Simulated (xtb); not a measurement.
Run report: GaH2BrCl (charge −1), geometry relaxation (part 1 of 3)

System: GaH2BrCl, charge −1, SMILES [Cl][GaH2-][Br].
Method: GFN1-xTB (xtb 6.7.1).

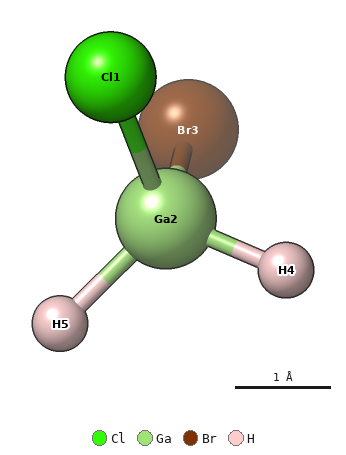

The input geometry (ball-and-stick view, seen at an oblique angle; atoms are numbered from 1 in the order of the input). Sticks mark near contacts. Bond lengths as drawn: Br–Ga 2.32 Å, Cl–Ga 2.14 Å and Ga–H 1.42 to 1.57 Å.

## The input (input.sdf)
```

     RDKit          3D

  5  4  0  0  0  0  0  0  0  0999 V2000
   -1.6774   -0.4071    1.1211 Cl  0  0  0  0  0  0  0  0  0  0  0  0
   -0.1059    0.1169   -0.2346 Ga  0  0  0  0  0  4  0  0  0  0  0  0
    1.7010   -1.3126    0.0200 Br  0  0  0  0  0  0  0  0  0  0  0  0
   -0.5404   -0.0266   -1.5759 H   0  0  0  0  0  0  0  0  0  0  0  0
    0.4296    1.5656    0.0731 H   0  0  0  0  0  0  0  0  0  0  0  0
  2  1  1  0
  3  2  1  0
  4  2  1  0
  5  2  1  0
M  CHG  1   2  -1
M  END
$$$$
```

## File xcontrol
```
$chrg -1
$spin 0
$end
```

Hardware: 1 thread of Intel Xeon (Sapphire Rapids), 128 GiB of memory available, shared host.

Launch command:
```bash
xtb input.sdf -I xcontrol --molden --gfn 1 -o vtight > xtb.out
```

## Log
```
* xtb version 6.7.1
   ID    Z sym.   atoms
    1   17 Cl     1
    2   31 Ga     2
    3   35 Br     3
    4    1 H      4, 5

           -------------------------------------------------
          |                Calculation Setup                |
           -------------------------------------------------

          program call               : xtb input.sdf -I xcontrol --molden --gfn 1 -o vtight
          coordinate file            : input.sdf
          omp threads                :                     1

########################################################################
[WARNING] Please study the warnings concerning your input carefully
-1- prog_main: Charge in sdf/mol input was overwritten
########################################################################

           -------------------------------------------------
          |                 G F N 1 - x T B                 |
           -------------------------------------------------

      * Hamiltonian:
        H0-scaling (s, p, d)           1.850000    2.250000    2.000000
        zeta-weighting                 0.000000
      * Dispersion:
        s8                             2.400000
        a1                             0.630000
        a2                             5.000000
        s9                             0.000000
      * Repulsion:
        kExp                           1.500000
        rExp                           1.000000
      * Coulomb:
        alpha                          2.000000
        third order                    atomic
        anisotropic                    false
      * Halogen bond correction:
        rad-scale                      1.300000
        damping                        0.440000

          ...................................................
          :                      SETUP                      :
          :.................................................:
          :  # basis functions                  34          :
          :  # atomic orbitals                  31          :
          :  # shells                           13          :
          :  # electrons                        20          :
          :  # halogen bonds                     0          :
          :  max. iterations                   250          :
          :  Hamiltonian                  GFN1-xTB          :
          :  restarted?                      false          :
          :  GBSA solvation                  false          :
          :  PC potential                    false          :
          :  electronic temp.          300.0000000     K    :
          :  accuracy                    1.0000000          :
          :  -> integral cutoff          0.2500000E+02      :
          :  -> integral neglect         0.1000000E-07      :
          :  -> SCF convergence          0.1000000E-05 Eh   :
          :  -> wf. convergence          0.2000000E-04 e    :
          :  Broyden damping             0.4000000          :
          :  net charge                         -1          :
          :  unpaired electrons                  0          :
          ...................................................

 iter      E             dE          RMSdq      gap      omega  full diag
   1     -9.7442831 -0.974428E+01  0.152E+01    2.54       0.0  T
   2    -10.4248114 -0.680528E+00  0.676E+00    1.68       1.0  T
   3    -10.9458468 -0.521035E+00  0.271E+00    6.70       1.0  T
   4    -10.9549488 -0.910201E-02  0.160E+00    7.07       1.0  T
   5    -10.9589776 -0.402879E-02  0.560E-01    7.27       1.0  T
   6    -10.9595675 -0.589903E-03  0.546E-01    7.30       1.0  T
   7    -10.9522407  0.732686E-02  0.219E+00    7.26       1.0  T
   8    -10.9602181 -0.797749E-02  0.341E-01    7.35       1.0  T
   9    -10.9603479 -0.129752E-03  0.171E-01    7.37       1.0  T
  10    -10.9603812 -0.332785E-04  0.384E-02    7.38       1.2  T
  11    -10.9603824 -0.121009E-05  0.968E-03    7.38       4.6  T
  12    -10.9603825 -0.114770E-06  0.474E-03    7.38       9.4  T
  13    -10.9603825 -0.220006E-07  0.874E-04    7.38      51.2  T
  14    -10.9603825 -0.645107E-09  0.190E-05    7.38    2359.4  T
  15    -10.9603825 -0.824230E-12  0.403E-06    7.38   11096.7  T

   *** convergence criteria satisfied after 15 iterations ***

         #    Occupation            Energy/Eh            Energy/eV
      -------------------------------------------------------------
         1        2.0000           -0.7103801             -19.3304
       ...           ...                  ...                  ...
         4        2.0000           -0.3111118              -8.4658
         5        2.0000           -0.3090523              -8.4097
         6        2.0000           -0.2993982              -8.1470
         7        2.0000           -0.2641676              -7.1884
         8        2.0000           -0.2517814              -6.8513
         9        2.0000           -0.2423353              -6.5943
        10        2.0000           -0.2309557              -6.2846 (HOMO)
        11                          0.0401911               1.0937 (LUMO)
        12                          0.0830606               2.2602
        13                          0.0933786               2.5410
        14                          0.1025312               2.7900
        15                          0.1065928               2.9005
       ...                                ...                  ...
        31                          1.2643152              34.4038
      -------------------------------------------------------------
                  HL-Gap            0.2711469 Eh            7.3783 eV
             Fermi-level           -0.0953823 Eh           -2.5955 eV

 SCC (total)                   0 d,  0 h,  0 min,  0.006 sec
 SCC setup                      ...        0 min,  0.000 sec (  1.079%)
 Dispersion                     ...        0 min,  0.000 sec (  0.424%)
 classical contributions        ...        0 min,  0.000 sec (  0.186%)
 integral evaluation            ...        0 min,  0.001 sec ( 23.877%)
 iterations                     ...        0 min,  0.002 sec ( 38.055%)
 molecular gradient             ...        0 min,  0.002 sec ( 34.785%)
 printout                       ...        0 min,  0.000 sec (  1.469%)

         :::::::::::::::::::::::::::::::::::::::::::::::::::::
         ::                     SUMMARY                     ::
         :::::::::::::::::::::::::::::::::::::::::::::::::::::
         :: total energy             -10.921096218845 Eh    ::
         :: gradient norm              0.085525886389 Eh/a0 ::
         :: HOMO-LUMO gap              7.378281955905 eV    ::
         ::.................................................::
         :: SCC energy               -10.960382524325 Eh    ::
         :: -> electrostatic           0.095322735933 Eh    ::
         :: repulsion energy           0.040917148117 Eh    ::
         :: dispersion energy         -0.001630842637 Eh    ::
         :: halogen bond corr.         0.000000000000 Eh    ::
         :: add. restraining           0.000000000000 Eh    ::
         :: total charge              -1.000000000000 e     ::
         :::::::::::::::::::::::::::::::::::::::::::::::::::::

      -----------------------------------------------------------
     |                   =====================                   |
     |                        A N C O P T                        |
     |                   =====================                   |
     |               Approximate Normal Coordinate               |
     |                Rational Function Optimizer                |
      -----------------------------------------------------------
      -----------------------------------------------------------
     |                   =====================                   |
     |                        A N C O P T                        |
     |                   =====================                   |
     |               Approximate Normal Coordinate               |
     |                Rational Function Optimizer                |
      -----------------------------------------------------------

          ...................................................
          :                      SETUP                      :
          :.................................................:
          :   optimization level         verytight          :
          :   max. optcycles                   200          :
          :   ANC micro-cycles                  20          :
          :   degrees of freedom                 9          :
          :.................................................:
          :   RF solver                   davidson          :
          :   write xtbopt.log                true          :
          :   linear?                        false          :
          :   energy convergence         0.1000000E-06 Eh   :
          :   grad. convergence          0.2000000E-03 Eh/α :
          :   maxmium RF displ.          1.0000000          :
          :   Hlow (freq-cutoff)         0.1000000E-01      :
          :   Hmax (freq-cutoff)         5.0000000          :
          :   S6 in model hess.         20.0000000          :
          ...................................................

generating ANC from exact Hessian ...
Using Lindh-Hessian (1995)
 Shifting diagonal of input Hessian by    8.4352475777584660E-003
 Lowest  eigenvalues of input Hessian
    0.000000    0.000000    0.000000    0.000000    0.000000    0.000000
    0.010000    0.011127    0.013589    0.016915    0.024755    0.090928
    0.201982    0.330149    0.630785
 Highest eigenvalues
    0.016915    0.024755    0.090928    0.201982    0.330149    0.630785

........................................................................
.............................. CYCLE    1 ..............................
........................................................................

 iter      E             dE          RMSdq      gap      omega  full diag
   1    -10.9603825 -0.109604E+02  0.389E-06    7.38       0.0  T
   2    -10.9603825 -0.746070E-13  0.189E-06    7.38   23631.8  T
   3    -10.9603825  0.195399E-13  0.115E-06    7.38   38776.0  T
     SCC iter.                  ...        0 min,  0.001 sec
     gradient                   ...        0 min,  0.002 sec
 * total energy  :   -10.9210962 Eh     change       -0.1207923E-12 Eh
   gradient norm :     0.0855259 Eh/α   predicted     0.0000000E+00 (-100.00%)
   displ. norm   :     0.4688645 α      lambda       -0.2926554E-01
   maximum displ.:     0.3659464 α      in ANC's #6, #3, #1, ...

........................................................................
.............................. CYCLE    2 ..............................
........................................................................

 iter      E             dE          RMSdq      gap      omega  full diag
   1    -10.9481803 -0.109482E+02  0.684E-01    6.82       0.0  T
   2    -10.9499661 -0.178583E-02  0.278E-01    6.65       1.0  T
   3    -10.9501262 -0.160133E-03  0.149E-01    6.72       1.0  T
   4    -10.9501443 -0.180723E-04  0.323E-02    6.71       1.4  T
   5    -10.9501448 -0.477974E-06  0.394E-03    6.71      11.4  T
   6    -10.9501448 -0.541293E-07  0.895E-04    6.71      50.0  T
   7    -10.9501448 -0.594559E-08  0.401E-04    6.71     111.4  T
   8    -10.9501448 -0.615723E-09  0.956E-06    6.71    4676.6  T
   9    -10.9501448 -0.603961E-13  0.569E-06    6.71    7866.5  T
     SCC iter.                  ...        0 min,  0.001 sec
     gradient                   ...        0 min,  0.002 sec
 * total energy  :   -10.9319994 Eh     change       -0.1090314E-01 Eh
   gradient norm :     0.0362199 Eh/α   predicted    -0.1784955E-01 (  63.71%)
   displ. norm   :     0.2207163 α      lambda       -0.6134379E-02
   maximum displ.:     0.1201754 α      in ANC's #6, #7, #5, ...

........................................................................
.............................. CYCLE    3 ..............................
........................................................................

 iter      E             dE          RMSdq      gap      omega  full diag
   1    -10.9517314 -0.109517E+02  0.441E-01    6.81       0.0  T
   2    -10.9534977 -0.176633E-02  0.198E-01    6.96       1.0  T
   3    -10.9536923 -0.194623E-03  0.731E-02    6.94       1.0  T
   4    -10.9536944 -0.204182E-05  0.156E-02    6.94       2.9  T
   5    -10.9536944 -0.224770E-07  0.368E-03    6.94      12.1  T
   6    -10.9536945 -0.658846E-07  0.136E-03    6.94      32.8  T
   7    -10.9536945 -0.113876E-07  0.255E-04    6.94     175.5  T
   8    -10.9536945 -0.249210E-09  0.253E-05    6.94    1770.6  T
   9    -10.9536945 -0.129674E-12  0.229E-06    6.94   19537.4  T
     SCC iter.                  ...        0 min,  0.001 sec
     gradient                   ...        0 min,  0.002 sec
 * total energy  :   -10.9350065 Eh     change       -0.3007156E-02 Eh
   gradient norm :     0.0048375 Eh/α   predicted    -0.3216609E-02 (   6.97%)
   displ. norm   :     0.1371296 α      lambda       -0.4281259E-03
   maximum displ.:     0.0899246 α      in ANC's #3, #5, #4, ...

........................................................................
.............................. CYCLE    4 ..............................
........................................................................

 iter      E             dE          RMSdq      gap      omega  full diag
   1    -10.9547050 -0.109547E+02  0.562E-02    6.97       0.0  T
   2    -10.9547118 -0.678774E-05  0.273E-02    6.97       1.6  T
   3    -10.9547123 -0.506479E-06  0.128E-02    6.97       3.5  T
   4    -10.9547124 -0.155674E-06  0.344E-03    6.97      13.0  T
   5    -10.9547125 -0.872298E-08  0.564E-04    6.97      79.3  T
   6    -10.9547125 -0.186382E-09  0.856E-05    6.97     522.7  T
   7    -10.9547125 -0.508216E-11  0.103E-05    6.97    4348.4  T
     SCC iter.                  ...        0 min,  0.001 sec
     gradient                   ...        0 min,  0.002 sec
 * total energy  :   -10.9350192 Eh     change       -0.1270561E-04 Eh
   gradient norm :     0.0038963 Eh/α   predicted    -0.2180898E-03 (1616.48%)
   displ. norm   :     0.0803002 α      lambda       -0.2430282E-03
   maximum displ.:     0.0614007 α      in ANC's #3, #4, #2, ...

........................................................................
.............................. CYCLE    5 ..............................
........................................................................

 iter      E             dE          RMSdq      gap      omega  full diag
   1    -10.9544546 -0.109545E+02  0.174E-02    6.95       0.0  T
   2    -10.9544551 -0.470029E-06  0.749E-03    6.95       6.0  T
   3    -10.9544551 -0.386043E-07  0.347E-03    6.95      12.9  T
   4    -10.9544552 -0.736618E-08  0.116E-03    6.95      38.4  T
   5    -10.9544552 -0.122533E-08  0.133E-04    6.95     337.4  T
   6    -10.9544552 -0.254996E-10  0.329E-05    6.95    1359.8  T
     SCC iter.                  ...        0 min,  0.001 sec
     gradient                   ...        0 min,  0.002 sec
 * total energy  :   -10.9351283 Eh     change       -0.1090766E-03 Eh
   gradient norm :     0.0013202 Eh/α   predicted    -0.1222988E-03 (  12.12%)
   displ. norm   :     0.0435558 α      lambda       -0.2299726E-04
   maximum displ.:     0.0391613 α      in ANC's #5, #4, #2, ...

........................................................................
.............................. CYCLE    6 ..............................
........................................................................

 iter      E             dE          RMSdq      gap      omega  full diag
   1    -10.9542786 -0.109543E+02  0.151E-02    6.97       0.0  T
   2    -10.9542793 -0.669503E-06  0.574E-03    6.97       7.8  T
   3    -10.9542793 -0.569886E-07  0.341E-03    6.97      13.1  T
   4    -10.9542793 -0.101495E-07  0.543E-04    6.97      82.3  T
   5    -10.9542793 -0.196064E-09  0.623E-05    6.97     718.2  T
   6    -10.9542793 -0.272848E-11  0.164E-05    6.97    2734.9  T
     SCC iter.                  ...        0 min,  0.001 sec
     gradient                   ...        0 min,  0.002 sec
 * total energy  :   -10.9351220 Eh     change        0.6324555E-05 Eh
   gradient norm :     0.0012342 Eh/α   predicted    -0.1150731E-04 (-281.95%)
   displ. norm   :     0.0284637 α      lambda       -0.2050160E-04
   maximum displ.:     0.0220580 α      in ANC's #5, #1, #4, ...

........................................................................
.............................. CYCLE    7 ..............................
........................................................................
```

Cost: the xtb run behind this (5 atoms in its input) took 0.09 s of wall time on one thread of Intel Xeon Platinum 8488C (Sapphire Rapids). The machine was shared with other jobs.
